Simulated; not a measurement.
# Molecular dynamics, with input and output: CH6BCl (part 1 of 3)

CH6BCl, computed with RKS B3LYP/def2-SVP.

It belongs to a series of runs on one base structure; here: dynamics from the highest image of the converged band. Figures and captions count atoms from 1; the log counts them from 0 in places.

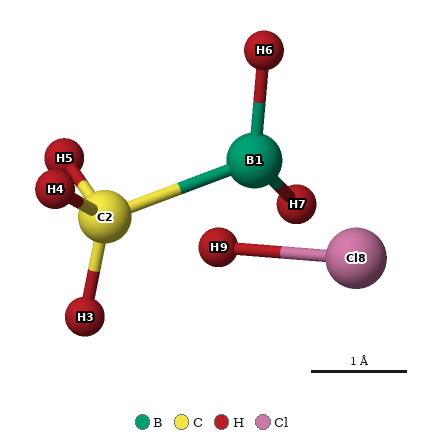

Figure 1. The input geometry (ball-and-stick view, seen at a tilt; atoms are numbered from 1 in the order of the input).

Input
```yaml
crystal:
  periodic: [false, false, false]
  atoms:
    - { symbol: B, position_ang: [-0.030074, -0.282258, 0.258453] }
    - { symbol: C, position_ang: [-0.010886, 0.043003, 1.936313] }
    - { symbol: H, position_ang: [-0.957757, -0.042632, 2.488831] }
    - { symbol: H, position_ang: [0.825765, -0.320703, 2.552548] }
    - { symbol: H, position_ang: [0.172486, 1.118093, 1.762131] }
    - { symbol: H, position_ang: [1.05601, -0.144628, -0.230965] }
    - { symbol: H, position_ang: [-1.036525, 0.129788, -0.246615] }
    - { symbol: Cl, position_ang: [-0.306006, -2.420183, 0.317568] }
    - { symbol: H, position_ang: [-0.147014, -1.267281, 1.321334] }
basis:
  gaussian: { orbitals: def2-SVP }
hamiltonian:
  xc: b3lyp
md:
  timestep: 0.5
  n_steps: 200
  ensemble: nve
  temperature: 100.0
  initial_velocities: maxwell_boltzmann
  seed: 6496
```

Run on 1 thread of Arm Neoverse V2, 24 GiB of memory available, shared host.

Command:
```bash
dft run input.yaml --threads 1 --pin off --max-ram 2048MiB --backend cpu --events-out ev --progress --plain --runs-dir out
```

Output
```
Engine: dft, aarch64-unknown-linux-gnu
Functional definition: B3LYP
  parameter a0 = 0.2
  parameter ax = 0.72
  parameter ac = 0.81
  exchange = (1 - a0 - ax)*slater_x + ax*b88_x + a0*exact_x
  correlation = (1 - ac)*vwn_rpa_c + ac*lyp_c
830 factors; integrals over basis functions are off by at most 3.5e-4 eV
mean field evaluation 1: about -14323.4447 eV, gradient 4.2e1 eV
mean field evaluation 2: about -14320.0848 eV, gradient 5.3e1 eV
mean field evaluation 4: about -14328.0022 eV, gradient 1.9e0 eV
mean field evaluation 8: about -14328.0304 eV, gradient 7.8e-2 eV
mean field -14328.03043097 eV, -526.5454064503 hartree, gradient 1.6e-5 eV, S^2 0.000000; 0 other end points of the search recorded, 0 dependent functions left out
the calculation of the forces begins
reference -14328.03065107 eV, -526.5454145389 hartree; 17, 17 occupied and 59, 59 virtual orbitals, 830 factors
md step     0: t =     0.00 fs  T =   100.0 K  F+E_penalty+E_count = -14328.03043097 eV  E_kin = 0.090482 eV  conserved = -14327.93994897 eV  (25 SCF iters)
these checks for a lower state are left out or cut short: starts, cluster_reference, orbital_swaps, neighbouring_geometries, increment
830 factors; integrals over basis functions are off by at most 3.5e-4 eV
mean field evaluation 16: about -14328.0082 eV, gradient 5.3e-1 eV
mean field -14328.02731289 eV, -526.5452918628 hartree, gradient 1.8e-5 eV, S^2 0.000000; 0 other end points of the search recorded, 0 dependent functions left out
the calculation of the forces begins
reference -14328.02753286 eV, -526.5452999469 hartree; 17, 17 occupied and 59, 59 virtual orbitals, 830 factors
md step     1: t =     0.50 fs  T =    96.6 K  F+E_penalty+E_count = -14328.02731289 eV  E_kin = 0.087419 eV  conserved = -14327.93989341 eV  (23 SCF iters)
[... from here on the SCF iterations and repeated set-up lines of each step are left out, up to the last step ...]
md step     2: t =     1.00 fs  T =    87.6 K  F+E_penalty+E_count = -14328.01905361 eV  E_kin = 0.079291 eV  conserved = -14327.93976213 eV  (23 SCF iters)
md step     3: t =     1.50 fs  T =    75.3 K  F+E_penalty+E_count = -14328.00768981 eV  E_kin = 0.068093 eV  conserved = -14327.93959713 eV  (23 SCF iters)
md step     4: t =     2.00 fs  T =    62.3 K  F+E_penalty+E_count = -14327.99580055 eV  E_kin = 0.056354 eV  conserved = -14327.93944644 eV  (23 SCF iters)
md step     5: t =     2.50 fs  T =    51.3 K  F+E_penalty+E_count = -14327.98575202 eV  E_kin = 0.046402 eV  conserved = -14327.93935007 eV  (22 SCF iters)
md step     6: t =     3.00 fs  T =    43.9 K  F+E_penalty+E_count = -14327.97906497 eV  E_kin = 0.039736 eV  conserved = -14327.93932937 eV  (22 SCF iters)
md step     7: t =     3.50 fs  T =    40.6 K  F+E_penalty+E_count = -14327.97607358 eV  E_kin = 0.036691 eV  conserved = -14327.93938263 eV  (22 SCF iters)
md step     8: t =     4.00 fs  T =    40.3 K  F+E_penalty+E_count = -14327.97594785 eV  E_kin = 0.036460 eV  conserved = -14327.93948753 eV  (23 SCF iters)
md step     9: t =     4.50 fs  T =    41.4 K  F+E_penalty+E_count = -14327.97704501 eV  E_kin = 0.037437 eV  conserved = -14327.93960836 eV  (23 SCF iters)
md step    10: t =     5.00 fs  T =    41.7 K  F+E_penalty+E_count = -14327.97747641 eV  E_kin = 0.037771 eV  conserved = -14327.93970540 eV  (23 SCF iters)
md step    11: t =     5.50 fs  T =    39.8 K  F+E_penalty+E_count = -14327.97573870 eV  E_kin = 0.035994 eV  conserved = -14327.93974466 eV  (23 SCF iters)
md step    12: t =     6.00 fs  T =    34.9 K  F+E_penalty+E_count = -14327.97124942 eV  E_kin = 0.031542 eV  conserved = -14327.93970738 eV  (23 SCF iters)
md step    13: t =     6.50 fs  T =    27.7 K  F+E_penalty+E_count = -14327.96463283 eV  E_kin = 0.025034 eV  conserved = -14327.93959837 eV  (23 SCF iters)
md step    14: t =     7.00 fs  T =    20.1 K  F+E_penalty+E_count = -14327.95762986 eV  E_kin = 0.018181 eV  conserved = -14327.93944927 eV  (23 SCF iters)
md step    15: t =     7.50 fs  T =    14.7 K  F+E_penalty+E_count = -14327.95258987 eV  E_kin = 0.013278 eV  conserved = -14327.93931205 eV  (22 SCF iters)
md step    16: t =     8.00 fs  T =    13.7 K  F+E_penalty+E_count = -14327.95165709 eV  E_kin = 0.012416 eV  conserved = -14327.93924072 eV  (22 SCF iters)
md step    17: t =     8.50 fs  T =    18.4 K  F+E_penalty+E_count = -14327.95593724 eV  E_kin = 0.016669 eV  conserved = -14327.93926782 eV  (22 SCF iters)
md step    18: t =     9.00 fs  T =    28.3 K  F+E_penalty+E_count = -14327.96500183 eV  E_kin = 0.025614 eV  conserved = -14327.93938801 eV  (22 SCF iters)
md step    19: t =     9.50 fs  T =    41.3 K  F+E_penalty+E_count = -14327.97697258 eV  E_kin = 0.037413 eV  conserved = -14327.93955981 eV  (22 SCF iters)
md step    20: t =    10.00 fs  T =    54.6 K  F+E_penalty+E_count = -14327.98915998 eV  E_kin = 0.049436 eV  conserved = -14327.93972431 eV  (23 SCF iters)
md step    21: t =    10.50 fs  T =    65.4 K  F+E_penalty+E_count = -14327.99897453 eV  E_kin = 0.059145 eV  conserved = -14327.93982978 eV  (26 SCF iters)
md step    22: t =    11.00 fs  T =    71.7 K  F+E_penalty+E_count = -14328.00473440 eV  E_kin = 0.064884 eV  conserved = -14327.93984997 eV  (23 SCF iters)
md step    23: t =    11.50 fs  T =    73.3 K  F+E_penalty+E_count = -14328.00608486 eV  E_kin = 0.066295 eV  conserved = -14327.93978964 eV  (23 SCF iters)
md step    24: t =    12.00 fs  T =    71.0 K  F+E_penalty+E_count = -14328.00393624 eV  E_kin = 0.064258 eV  conserved = -14327.93967848 eV  (22 SCF iters)
md step    25: t =    12.50 fs  T =    66.8 K  F+E_penalty+E_count = -14328.00000819 eV  E_kin = 0.060450 eV  conserved = -14327.93955812 eV  (22 SCF iters)
md step    26: t =    13.00 fs  T =    62.7 K  F+E_penalty+E_count = -14327.99618036 eV  E_kin = 0.056713 eV  conserved = -14327.93946754 eV  (22 SCF iters)
md step    27: t =    13.50 fs  T =    60.2 K  F+E_penalty+E_count = -14327.99387779 eV  E_kin = 0.054446 eV  conserved = -14327.93943167 eV  (22 SCF iters)
md step    28: t =    14.00 fs  T =    59.9 K  F+E_penalty+E_count = -14327.99367252 eV  E_kin = 0.054216 eV  conserved = -14327.93945615 eV  (22 SCF iters)
md step    29: t =    14.50 fs  T =    61.5 K  F+E_penalty+E_count = -14327.99518750 eV  E_kin = 0.055659 eV  conserved = -14327.93952869 eV  (22 SCF iters)
md step    30: t =    15.00 fs  T =    63.7 K  F+E_penalty+E_count = -14327.99728568 eV  E_kin = 0.057661 eV  conserved = -14327.93962490 eV  (23 SCF iters)
md step    31: t =    15.50 fs  T =    64.9 K  F+E_penalty+E_count = -14327.99845822 eV  E_kin = 0.058743 eV  conserved = -14327.93971485 eV  (23 SCF iters)
md step    32: t =    16.00 fs  T =    63.6 K  F+E_penalty+E_count = -14327.99730454 eV  E_kin = 0.057535 eV  conserved = -14327.93976922 eV  (23 SCF iters)
md step    33: t =    16.50 fs  T =    58.8 K  F+E_penalty+E_count = -14327.99300088 eV  E_kin = 0.053235 eV  conserved = -14327.93976553 eV  (23 SCF iters)
md step    34: t =    17.00 fs  T =    50.8 K  F+E_penalty+E_count = -14327.98565149 eV  E_kin = 0.045956 eV  conserved = -14327.93969549 eV  (23 SCF iters)
md step    35: t =    17.50 fs  T =    40.7 K  F+E_penalty+E_count = -14327.97640512 eV  E_kin = 0.036833 eV  conserved = -14327.93957181 eV  (23 SCF iters)
md step    36: t =    18.00 fs  T =    30.7 K  F+E_penalty+E_count = -14327.96723525 eV  E_kin = 0.027805 eV  conserved = -14327.93943042 eV  (23 SCF iters)
md step    37: t =    18.50 fs  T =    23.3 K  F+E_penalty+E_count = -14327.96036916 eV  E_kin = 0.021048 eV  conserved = -14327.93932086 eV  (22 SCF iters)
md step    38: t =    19.00 fs  T =    20.1 K  F+E_penalty+E_count = -14327.95751795 eV  E_kin = 0.018231 eV  conserved = -14327.93928664 eV  (22 SCF iters)
md step    39: t =    19.50 fs  T =    22.0 K  F+E_penalty+E_count = -14327.95921224 eV  E_kin = 0.019869 eV  conserved = -14327.93934338 eV  (22 SCF iters)
md step    40: t =    20.00 fs  T =    27.7 K  F+E_penalty+E_count = -14327.96456827 eV  E_kin = 0.025099 eV  conserved = -14327.93946906 eV  (23 SCF iters)
md step    41: t =    20.50 fs  T =    35.4 K  F+E_penalty+E_count = -14327.97163049 eV  E_kin = 0.032018 eV  conserved = -14327.93961275 eV  (23 SCF iters)
md step    42: t =    21.00 fs  T =    42.5 K  F+E_penalty+E_count = -14327.97815341 eV  E_kin = 0.038435 eV  conserved = -14327.93971863 eV  (22 SCF iters)
md step    43: t =    21.50 fs  T =    47.2 K  F+E_penalty+E_count = -14327.98246620 eV  E_kin = 0.042716 eV  conserved = -14327.93974984 eV  (23 SCF iters)
md step    44: t =    22.00 fs  T =    49.0 K  F+E_penalty+E_count = -14327.98404640 eV  E_kin = 0.044344 eV  conserved = -14327.93970270 eV  (23 SCF iters)
md step    45: t =    22.50 fs  T =    48.6 K  F+E_penalty+E_count = -14327.98358704 eV  E_kin = 0.043982 eV  conserved = -14327.93960468 eV  (26 SCF iters)
md step    46: t =    23.00 fs  T =    47.6 K  F+E_penalty+E_count = -14327.98258184 eV  E_kin = 0.043082 eV  conserved = -14327.93949993 eV  (23 SCF iters)
md step    47: t =    23.50 fs  T =    47.8 K  F+E_penalty+E_count = -14327.98264710 eV  E_kin = 0.043217 eV  conserved = -14327.93942988 eV  (22 SCF iters)
md step    48: t =    24.00 fs  T =    50.2 K  F+E_penalty+E_count = -14327.98487664 eV  E_kin = 0.045459 eV  conserved = -14327.93941803 eV  (23 SCF iters)
md step    49: t =    24.50 fs  T =    55.3 K  F+E_penalty+E_count = -14327.98946575 eV  E_kin = 0.050001 eV  conserved = -14327.93946476 eV  (23 SCF iters)
md step    50: t =    25.00 fs  T =    62.0 K  F+E_penalty+E_count = -14327.99569208 eV  E_kin = 0.056140 eV  conserved = -14327.93955198 eV  (23 SCF iters)
md step    51: t =    25.50 fs  T =    69.1 K  F+E_penalty+E_count = -14328.00218836 eV  E_kin = 0.062535 eV  conserved = -14327.93965287 eV  (23 SCF iters)
md step    52: t =    26.00 fs  T =    74.7 K  F+E_penalty+E_count = -14328.00736269 eV  E_kin = 0.067622 eV  conserved = -14327.93974057 eV  (23 SCF iters)
md step    53: t =    26.50 fs  T =    77.4 K  F+E_penalty+E_count = -14328.00983034 eV  E_kin = 0.070037 eV  conserved = -14327.93979302 eV  (24 SCF iters)
md step    54: t =    27.00 fs  T =    76.2 K  F+E_penalty+E_count = -14328.00877272 eV  E_kin = 0.068978 eV  conserved = -14327.93979521 eV  (24 SCF iters)
md step    55: t =    27.50 fs  T =    71.2 K  F+E_penalty+E_count = -14328.00417743 eV  E_kin = 0.064435 eV  conserved = -14327.93974205 eV  (24 SCF iters)
md step    56: t =    28.00 fs  T =    63.3 K  F+E_penalty+E_count = -14327.99691187 eV  E_kin = 0.057270 eV  conserved = -14327.93964217 eV  (24 SCF iters)
md step    57: t =    28.50 fs  T =    54.2 K  F+E_penalty+E_count = -14327.98857327 eV  E_kin = 0.049053 eV  conserved = -14327.93952051 eV  (23 SCF iters)
md step    58: t =    29.00 fs  T =    46.1 K  F+E_penalty+E_count = -14327.98108475 eV  E_kin = 0.041670 eV  conserved = -14327.93941475 eV  (23 SCF iters)
md step    59: t =    29.50 fs  T =    40.6 K  F+E_penalty+E_count = -14327.97610355 eV  E_kin = 0.036741 eV  conserved = -14327.93936292 eV  (23 SCF iters)
md step    60: t =    30.00 fs  T =    38.7 K  F+E_penalty+E_count = -14327.97443629 eV  E_kin = 0.035050 eV  conserved = -14327.93938597 eV  (22 SCF iters)
md step    61: t =    30.50 fs  T =    40.1 K  F+E_penalty+E_count = -14327.97572441 eV  E_kin = 0.036249 eV  conserved = -14327.93947507 eV  (23 SCF iters)
md step    62: t =    31.00 fs  T =    43.1 K  F+E_penalty+E_count = -14327.97858699 eV  E_kin = 0.038994 eV  conserved = -14327.93959272 eV  (23 SCF iters)
md step    63: t =    31.50 fs  T =    45.9 K  F+E_penalty+E_count = -14327.98119998 eV  E_kin = 0.041511 eV  conserved = -14327.93968869 eV  (23 SCF iters)
md step    64: t =    32.00 fs  T =    46.8 K  F+E_penalty+E_count = -14327.98206908 eV  E_kin = 0.042346 eV  conserved = -14327.93972264 eV  (23 SCF iters)
md step    65: t =    32.50 fs  T =    45.3 K  F+E_penalty+E_count = -14327.98065254 eV  E_kin = 0.040971 eV  conserved = -14327.93968159 eV  (23 SCF iters)
md step    66: t =    33.00 fs  T =    42.0 K  F+E_penalty+E_count = -14327.97756614 eV  E_kin = 0.037982 eV  conserved = -14327.93958410 eV  (23 SCF iters)
md step    67: t =    33.50 fs  T =    38.5 K  F+E_penalty+E_count = -14327.97430451 eV  E_kin = 0.034835 eV  conserved = -14327.93946998 eV  (23 SCF iters)
md step    68: t =    34.00 fs  T =    36.7 K  F+E_penalty+E_count = -14327.97263208 eV  E_kin = 0.033250 eV  conserved = -14327.93938168 eV  (26 SCF iters)
md step    69: t =    34.50 fs  T =    38.2 K  F+E_penalty+E_count = -14327.97392644 eV  E_kin = 0.034579 eV  conserved = -14327.93934697 eV  (23 SCF iters)
md step    70: t =    35.00 fs  T =    43.5 K  F+E_penalty+E_count = -14327.97873925 eV  E_kin = 0.039368 eV  conserved = -14327.93937112 eV  (23 SCF iters)
md step    71: t =    35.50 fs  T =    52.2 K  F+E_penalty+E_count = -14327.98670016 eV  E_kin = 0.047260 eV  conserved = -14327.93944024 eV  (23 SCF iters)
md step    72: t =    36.00 fs  T =    63.2 K  F+E_penalty+E_count = -14327.99672175 eV  E_kin = 0.057191 eV  conserved = -14327.93953086 eV  (23 SCF iters)
md step    73: t =    36.50 fs  T =    74.9 K  F+E_penalty+E_count = -14328.00736488 eV  E_kin = 0.067746 eV  conserved = -14327.93961882 eV  (22 SCF iters)
md step    74: t =    37.00 fs  T =    85.7 K  F+E_penalty+E_count = -14328.01722643 eV  E_kin = 0.077543 eV  conserved = -14327.93968384 eV  (23 SCF iters)
md step    75: t =    37.50 fs  T =    94.6 K  F+E_penalty+E_count = -14328.02527144 eV  E_kin = 0.085561 eV  conserved = -14327.93971070 eV  (22 SCF iters)
md step    76: t =    38.00 fs  T =   101.0 K  F+E_penalty+E_count = -14328.03108047 eV  E_kin = 0.091390 eV  conserved = -14327.93969047 eV  (23 SCF iters)
md step    77: t =    38.50 fs  T =   105.4 K  F+E_penalty+E_count = -14328.03498710 eV  E_kin = 0.095363 eV  conserved = -14327.93962377 eV  (24 SCF iters)
md step    78: t =    39.00 fs  T =   108.9 K  F+E_penalty+E_count = -14328.03805593 eV  E_kin = 0.098531 eV  conserved = -14327.93952476 eV  (24 SCF iters)
md step    79: t =    39.50 fs  T =   113.2 K  F+E_penalty+E_count = -14328.04184719 eV  E_kin = 0.102426 eV  conserved = -14327.93942146 eV  (23 SCF iters)
md step    80: t =    40.00 fs  T =   120.0 K  F+E_penalty+E_count = -14328.04797206 eV  E_kin = 0.108623 eV  conserved = -14327.93934908 eV  (23 SCF iters)
md step    81: t =    40.50 fs  T =   130.7 K  F+E_penalty+E_count = -14328.05755285 eV  E_kin = 0.118218 eV  conserved = -14327.93933517 eV  (23 SCF iters)
md step    82: t =    41.00 fs  T =   145.2 K  F+E_penalty+E_count = -14328.07080775 eV  E_kin = 0.131422 eV  conserved = -14327.93938602 eV  (23 SCF iters)
md step    83: t =    41.50 fs  T =   163.0 K  F+E_penalty+E_count = -14328.08697417 eV  E_kin = 0.147495 eV  conserved = -14327.93947946 eV  (28 SCF iters)
md step    84: t =    42.00 fs  T =   182.4 K  F+E_penalty+E_count = -14328.10465661 eV  E_kin = 0.165082 eV  conserved = -14327.93957445 eV  (28 SCF iters)
md step    85: t =    42.50 fs  T =   202.1 K  F+E_penalty+E_count = -14328.12245903 eV  E_kin = 0.182828 eV  conserved = -14327.93963133 eV  (28 SCF iters)
md step    86: t =    43.00 fs  T =   221.0 K  F+E_penalty+E_count = -14328.13959534 eV  E_kin = 0.199962 eV  conserved = -14327.93963327 eV  (28 SCF iters)
md step    87: t =    43.50 fs  T =   239.3 K  F+E_penalty+E_count = -14328.15615327 eV  E_kin = 0.216557 eV  conserved = -14327.93959663 eV  (28 SCF iters)
md step    88: t =    44.00 fs  T =   257.8 K  F+E_penalty+E_count = -14328.17285251 eV  E_kin = 0.233288 eV  conserved = -14327.93956474 eV  (28 SCF iters)
md step    89: t =    44.50 fs  T =   277.2 K  F+E_penalty+E_count = -14328.19040220 eV  E_kin = 0.250817 eV  conserved = -14327.93958503 eV  (28 SCF iters)
md step    90: t =    45.00 fs  T =   297.4 K  F+E_penalty+E_count = -14328.20880073 eV  E_kin = 0.269120 eV  conserved = -14327.93968097 eV  (24 SCF iters)
md step    91: t =    45.50 fs  T =   317.4 K  F+E_penalty+E_count = -14328.22699106 eV  E_kin = 0.287157 eV  conserved = -14327.93983430 eV  (28 SCF iters)
md step    92: t =    46.00 fs  T =   335.0 K  F+E_penalty+E_count = -14328.24314142 eV  E_kin = 0.303156 eV  conserved = -14327.93998497 eV  (28 SCF iters)
md step    93: t =    46.50 fs  T =   348.7 K  F+E_penalty+E_count = -14328.25554422 eV  E_kin = 0.315494 eV  conserved = -14327.94005063 eV  (28 SCF iters)
md step    94: t =    47.00 fs  T =   357.9 K  F+E_penalty+E_count = -14328.26382150 eV  E_kin = 0.323857 eV  conserved = -14327.93996412 eV  (28 SCF iters)
md step    95: t =    47.50 fs  T =   364.9 K  F+E_penalty+E_count = -14328.26986847 eV  E_kin = 0.330151 eV  conserved = -14327.93971752 eV  (28 SCF iters)
md step    96: t =    48.00 fs  T =   374.1 K  F+E_penalty+E_count = -14328.27787844 eV  E_kin = 0.338487 eV  conserved = -14327.93939159 eV  (28 SCF iters)
md step    97: t =    48.50 fs  T =   391.2 K  F+E_penalty+E_count = -14328.29306233 eV  E_kin = 0.353928 eV  conserved = -14327.93913421 eV  (28 SCF iters)
md step    98: t =    49.00 fs  T =   420.4 K  F+E_penalty+E_count = -14328.31943025 eV  E_kin = 0.380351 eV  conserved = -14327.93907906 eV  (28 SCF iters)
md step    99: t =    49.50 fs  T =   462.6 K  F+E_penalty+E_count = -14328.35782678 eV  E_kin = 0.418569 eV  conserved = -14327.93925808 eV  (23 SCF iters)
md step   100: t =    50.00 fs  T =   514.9 K  F+E_penalty+E_count = -14328.40546599 eV  E_kin = 0.465881 eV  conserved = -14327.93958480 eV  (27 SCF iters)
md step   101: t =    50.50 fs  T =   571.7 K  F+E_penalty+E_count = -14328.45720096 eV  E_kin = 0.517277 eV  conserved = -14327.93992352 eV  (28 SCF iters)
md step   102: t =    51.00 fs  T =   627.1 K  F+E_penalty+E_count = -14328.50756440 eV  E_kin = 0.567391 eV  conserved = -14327.94017327 eV  (28 SCF iters)
md step   103: t =    51.50 fs  T =   676.5 K  F+E_penalty+E_count = -14328.55236655 eV  E_kin = 0.612069 eV  conserved = -14327.94029730 eV  (28 SCF iters)
md step   104: t =    52.00 fs  T =   717.3 K  F+E_penalty+E_count = -14328.58935743 eV  E_kin = 0.649055 eV  conserved = -14327.94030258 eV  (28 SCF iters)
md step   105: t =    52.50 fs  T =   749.3 K  F+E_penalty+E_count = -14328.61822222 eV  E_kin = 0.678018 eV  conserved = -14327.94020429 eV  (28 SCF iters)
```

The B3LYP/def2-SVP dynamics run behind this (9 atoms in its input) took 7.3 min (wall time) on one thread of Arm Neoverse V2. The machine was shared, so the time is rough. The program was a development build.
